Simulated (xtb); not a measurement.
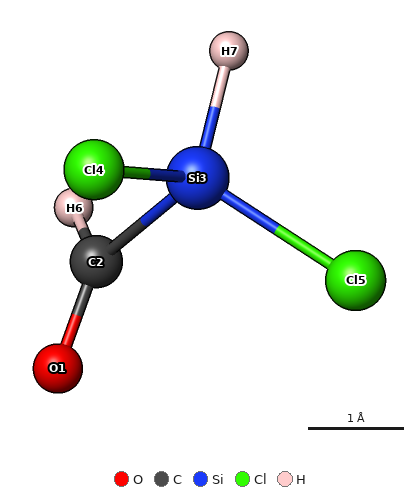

Fig. 1: The structure as given in the input (ball-and-stick view, seen at a tilt; atoms are numbered from 1 in the order of the input). Bond lengths as drawn: Cl–Si 2.00 Å, C–H 1.11 Å, C–O 1.20 Å, C–Si 1.94 Å and H–Si 1.46 Å.

## Property calculation of CH₂Cl₂OSi

CH₂Cl₂OSi, multiplicity 3, computed with GFN2-xTB (xtb 6.7.1).

Some settings of this run were made unusual or wrong on purpose. The geometry comes from this level: GFN2-xTB.

**Input (coord)**
```
$coord
     -3.272778880717      0.878911620563      1.905032906235  o
     -1.033207758639      0.502043539529      1.926821448452  c
      0.865286695205     -0.330796558116     -1.098138748281  si
     -0.533186226063     -3.556029929537     -2.503490272643  cl
      0.450850858813      2.513354643014     -3.561113292812  cl
      0.013606028097      0.629033135104      3.739125493752  h
      3.509410386043     -0.636478656035     -0.408237534703  h
$end
```

**File xtb.inp**
```
$chrg 0
$spin 2
$scc
   guess=goedecker
   broydamp=0.1
$end
```

Hardware: 1 thread of Intel Xeon @ 2.50GHz (Skylake/Cascade Lake), 160 GiB of memory available, shared host.

Launch command:
```bash
xtb coord --json --wbo --vfukui --etemp 500 --acc 1000 -I xtb.inp > xtb.out
```

**The program's output**
```
* xtb version 6.7.1
   ID    Z sym.   atoms
    1    8 o      1
    2    6 c      2
    3   14 si     3
    4   17 cl     4, 5
    5    1 h      6, 7

           -------------------------------------------------
          |                Calculation Setup                |
           -------------------------------------------------

          program call               : xtb coord --json --wbo --vfukui --etemp 500 --acc 1000 -I xtb.inp
          coordinate file            : coord
          omp threads                :                     1

           -------------------------------------------------
          |                 G F N 2 - x T B                 |
           -------------------------------------------------

      * Hamiltonian:
        H0-scaling (s, p, d)           1.850000    2.230000    2.230000
        zeta-weighting                 0.500000
      * Dispersion:
        s8                             2.700000
        a1                             0.520000
        a2                             5.000000
        s9                             5.000000
      * Repulsion:
        kExp                           1.500000    1.000000
        rExp                           1.000000
      * Coulomb:
        alpha                          2.000000
        third order                    shell-resolved
        anisotropic                    true
        a3                             3.000000
        a5                             4.000000
        cn-shift                       1.200000
        cn-exp                         4.000000
        max-rad                        5.000000

          ...................................................
          :                      SETUP                      :
          :.................................................:
          :  # basis functions                  40          :
          :  # atomic orbitals                  37          :
          :  # shells                           15          :
          :  # electrons                        30          :
          :  max. iterations                   250          :
          :  Hamiltonian                  GFN2-xTB          :
          :  restarted?                      false          :
          :  GBSA solvation                  false          :
          :  PC potential                    false          :
          :  electronic temp.          500.0000000     K    :
          :  accuracy                 1000.0000000          :
          :  -> integral cutoff          0.2000000E+02      :
          :  -> integral neglect         0.1000000E-04      :
          :  -> SCF convergence          0.1000000E-02 Eh   :
          :  -> wf. convergence          0.1000000E+00 e    :
          :  Broyden damping             0.1000000          :
          :  net charge                          0          :
          :  unpaired electrons                  2          :
          ...................................................

 iter      E             dE          RMSdq      gap      omega  full diag
   1    -18.0001425 -0.180001E+02  0.621E+00    2.94       0.0  T
   2    -18.0439666 -0.438241E-01  0.520E+00    2.62       1.0  T
   3    -18.0688923 -0.249257E-01  0.323E+00    1.80       1.0  T
   4    -18.0568391  0.120532E-01  0.300E+00    2.81       1.0  T
   5    -18.0644622 -0.762310E-02  0.197E+00    2.00       1.0  T
   6    -18.0799667 -0.155046E-01  0.104E+00    2.09       1.0  T
   7    -18.0821022 -0.213544E-02  0.649E-01    2.10       1.0  T
   8    -18.0845595 -0.245727E-02  0.122E-01    2.23       1.0  T
   9    -18.0842578  0.301614E-03  0.262E-01    2.31       1.0  T
  10    -18.0844686 -0.210729E-03  0.163E-01    2.29       1.0  T

   *** convergence criteria satisfied after 10 iterations ***

         #    Occupation            Energy/Eh            Energy/eV
      -------------------------------------------------------------
         1        2.0000           -1.0836551             -29.4878
       ...           ...                  ...                  ...
        10        2.0000           -0.4891249             -13.3098
        11        2.0000           -0.4652402             -12.6598
        12        2.0000           -0.4576941             -12.4545
        13        2.0000           -0.4534424             -12.3388
        14        2.0000           -0.4512467             -12.2790
        15        1.0000           -0.3891892             -10.5904
        16        1.0000           -0.2859045              -7.7799 (HOMO)
        17                         -0.2015749              -5.4851 (LUMO)
        18                         -0.1823559              -4.9622
        19                         -0.1752403              -4.7685
        20                         -0.0678389              -1.8460
        21                         -0.0497278              -1.3532
       ...                                ...                  ...
        37                          0.7554876              20.5579
      -------------------------------------------------------------
                  HL-Gap            0.0843296 Eh            2.2947 eV
             Fermi-level           -0.3318855 Eh           -9.0311 eV

 transition dipole moment (au) for excitation:          15          16
     X       Y       Z
  -0.0560  -0.3261   0.0558  total (au/Debye):    0.336   0.853
 dE (eV)             :    2.811
 oscillator strength :  0.10967E-01

 SCC (total)                   0 d,  0 h,  0 min,  0.011 sec
 SCC setup                      ...        0 min,  0.000 sec (  0.729%)
 Dispersion                     ...        0 min,  0.000 sec (  0.312%)
 classical contributions        ...        0 min,  0.000 sec (  0.121%)
 integral evaluation            ...        0 min,  0.001 sec ( 12.962%)
 iterations                     ...        0 min,  0.005 sec ( 40.244%)
 molecular gradient             ...        0 min,  0.003 sec ( 23.244%)
 printout                       ...        0 min,  0.003 sec ( 22.281%)

         :::::::::::::::::::::::::::::::::::::::::::::::::::::
         ::                     SUMMARY                     ::
         :::::::::::::::::::::::::::::::::::::::::::::::::::::
         :: total energy             -17.997038215956 Eh    ::
         :: gradient norm              0.108129087451 Eh/a0 ::
         :: HOMO-LUMO gap              2.294724510714 eV    ::
         ::.................................................::
         :: SCC energy               -18.084464183341 Eh    ::
         :: -> isotropic ES            0.040313244372 Eh    ::
         :: -> anisotropic ES          0.000053220011 Eh    ::
         :: -> anisotropic XC          0.000730247126 Eh    ::
         :: -> dispersion             -0.005692770001 Eh    ::
         :: repulsion energy           0.087425967384 Eh    ::
         :: add. restraining           0.000000000000 Eh    ::
         :: total charge               0.000000000692 e     ::
         :::::::::::::::::::::::::::::::::::::::::::::::::::::

Fukui index Calculation

Run single point for reduced species

 iter      E             dE          RMSdq      gap      omega  full diag
   1    -18.3280215 -0.183280E+02  0.297E+00    2.28       0.0  T
   2    -18.3405024 -0.124809E-01  0.287E+00    2.06       1.0  T
   3    -18.3489980 -0.849563E-02  0.279E+00    1.88       1.0  T
   4    -18.3570890 -0.809097E-02  0.133E+00    1.63       1.0  T
   5    -18.3581870 -0.109803E-02  0.113E+00    1.57       1.0  T
   6    -18.3612088 -0.302181E-02  0.592E-01    1.48       1.0  T
   7    -18.3615262 -0.317360E-03  0.521E-01    1.48       1.0  T
   8    -18.3615809 -0.547467E-04  0.340E-01    1.50       1.0  T
     SCC iter.                  ...        0 min,  0.003 sec
     gradient                   ...        0 min,  0.003 sec

Run single point for oxidized species

 iter      E             dE          RMSdq      gap      omega  full diag
   1    -17.6094521 -0.176095E+02  0.415E+00    2.81       0.0  T
   2    -17.6367900 -0.273379E-01  0.380E+00    2.65       1.0  T
   3    -17.6609403 -0.241503E-01  0.353E+00    2.40       1.0  T
   4    -17.6618356 -0.895331E-03  0.237E+00    2.33       1.0  T
   5    -17.6661177 -0.428208E-02  0.139E+00    2.01       1.0  T
   6    -17.6708612 -0.474352E-02  0.885E-01    2.20       1.0  T
   7    -17.6702956  0.565649E-03  0.770E-01    2.24       1.0  T
   8    -17.6723914 -0.209581E-02  0.363E-01    2.18       1.0  T
   9    -17.6719883  0.403119E-03  0.430E-01    2.11       1.0  T
     SCC iter.                  ...        0 min,  0.003 sec
     gradient                   ...        0 min,  0.003 sec

Fukui functions:
     #        f(+)     f(-)     f(0)
     1o       0.248    0.221    0.234
     2c       0.007    0.118    0.062
     3si      0.056    0.024    0.040
     4cl      0.190    0.211    0.200
     5cl      0.190    0.211    0.200
     6h       0.180    0.111    0.146
     7h       0.113    0.114    0.113
           -------------------------------------------------
          |                Property Printout                |
           -------------------------------------------------

    * Orbital Energies and Occupations

         #    Occupation            Energy/Eh            Energy/eV
      -------------------------------------------------------------
         1        2.0000           -1.0836551             -29.4878
       ...           ...                  ...                  ...
         4        2.0000           -0.7089443             -19.2914
         5        2.0000           -0.6041331             -16.4393
         6        2.0000           -0.5537324             -15.0678
         7        2.0000           -0.5372545             -14.6194
         8        2.0000           -0.5049263             -13.7397
         9        2.0000           -0.4915575             -13.3760
        10        2.0000           -0.4891249             -13.3098
        11        2.0000           -0.4652402             -12.6598
        12        2.0000           -0.4576941             -12.4545
        13        2.0000           -0.4534424             -12.3388
        14        2.0000           -0.4512467             -12.2790
        15        1.0000           -0.3891892             -10.5904
        16        1.0000           -0.2859045              -7.7799 (HOMO)
        17                         -0.2015749              -5.4851 (LUMO)
        18                         -0.1823559              -4.9622
        19                         -0.1752403              -4.7685
        20                         -0.0678389              -1.8460
        21                         -0.0497278              -1.3532
        22                         -0.0343248              -0.9340
        23                         -0.0066499              -0.1810
        24                         -0.0025247              -0.0687
        25                         -0.0021935              -0.0597
        26                         -0.0021118              -0.0575
        27                         -0.0017111              -0.0466
       ...                                ...                  ...
        37                          0.7554876              20.5579
      -------------------------------------------------------------
                  HL-Gap            0.0843296 Eh            2.2947 eV
             Fermi-level           -0.3318855 Eh           -9.0311 eV

     #   Z          covCN         q      C6AA      α(0)
     1   8 o        0.859    -0.287    19.555     5.929
     2   6 c        2.645     0.039    27.108     8.518
     3  14 si       3.400     0.485   107.237    20.387
     4  17 cl       0.808    -0.152   103.810    15.586
     5  17 cl       0.808    -0.152   103.805    15.586
     6   1 h        0.922     0.086     1.917     2.165
     7   1 h        0.920    -0.018     3.397     2.882

 Mol. C6AA /au·bohr⁶  :       1872.362489
 Mol. C8AA /au·bohr⁸  :      76221.315160
 Mol. α(0) /au        :         71.053609

Wiberg/Mayer (AO) data.
largest (>0.10) Wiberg bond orders for each atom

 ---------------------------------------------------------------------------
     #   Z sym  total        # sym  WBO       # sym  WBO       # sym  WBO
 ---------------------------------------------------------------------------
     1   8 o    2.107 --     2 c    1.807     3 si   0.147
     2   6 c    3.643 --     1 o    1.807     6 h    0.882     3 si   0.844
     3  14 si   4.128 --     5 cl   1.137     4 cl   1.136     2 c    0.844
                             7 h    0.841     1 o    0.147
     4  17 cl   1.333 --     3 si   1.136
     5  17 cl   1.333 --     3 si   1.137
     6   1 h    0.979 --     2 c    0.882
     7   1 h    0.998 --     3 si   0.841
 ---------------------------------------------------------------------------

Topologies differ in total number of bonds
Writing topology from bond orders to xtbtopo.mol

molecular dipole:
                 x           y           z       tot (Debye)
 q only:        1.269      -0.168       0.248
   full:        1.185      -0.169       0.171       3.073
molecular quadrupole (traceless):
                xx          xy          yy          xz          yz          zz
 q only:       -0.466       0.372      -0.535       1.987      -0.095       1.001
  q+dip:       -1.450       0.611      -1.199       3.003       0.127       2.650
   full:       -1.695       0.568      -1.098       2.483       0.222       2.793

           -------------------------------------------------
          | TOTAL ENERGY              -17.997038215956 Eh   |
          | GRADIENT NORM               0.108129087451 Eh/α |
          | HOMO-LUMO GAP               2.294724510714 eV   |
           -------------------------------------------------

------------------------------------------------------------------------
------------------------------------------------------------------------
 total:
 *  cpu-time:     0 d,  0 h,  0 min,  0.038 sec
 * ratio c/w:     0.999 speedup
 SCF:
 *  cpu-time:     0 d,  0 h,  0 min,  0.011 sec
 * ratio c/w:     0.998 speedup
```

**Standard error**
```
normal termination of xtb
```

**Outcome**

| quantity | value |
| --- | --- |
| outcome | converged |
| electrons treated | 30 |
| total energy | −17.997038 hartree |
| dispersion energy | −0.005693 hartree |
| basis functions | 40 |
| dipole moment | 3.07 D |
| peak memory | 0.071 GiB |

**What went wrong**

Some settings of this run were drawn to be unusual or wrong (accuracy set to 1000). It converged; results that depend on the unusual settings are not reference values.
